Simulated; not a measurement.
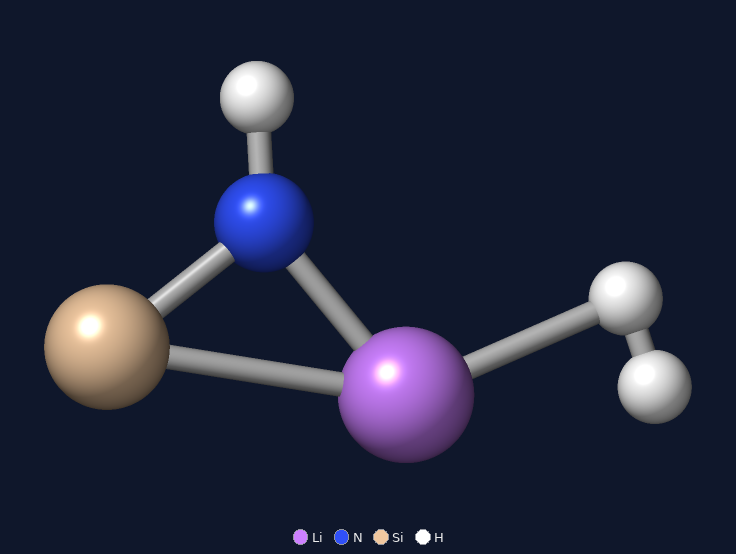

State: neutral, doublet. Computed geometry: PBE0-D4/def2-TZVP optimisation. No frequency run is at hand to confirm it as a minimum. Method: UKS PBE0-D4/def2-TZVP.

Predict the main results.

The species is H3LiNSi.
- dipole moment: 4.37 D
- ⟨S²⟩ of the determinant: 0.758

The PBE0-D4/def2-TZVP run behind this (6 atoms in its input) took 23 s of wall time on 2 threads of Arm Neoverse V1. The host was shared, and the program was a development build.
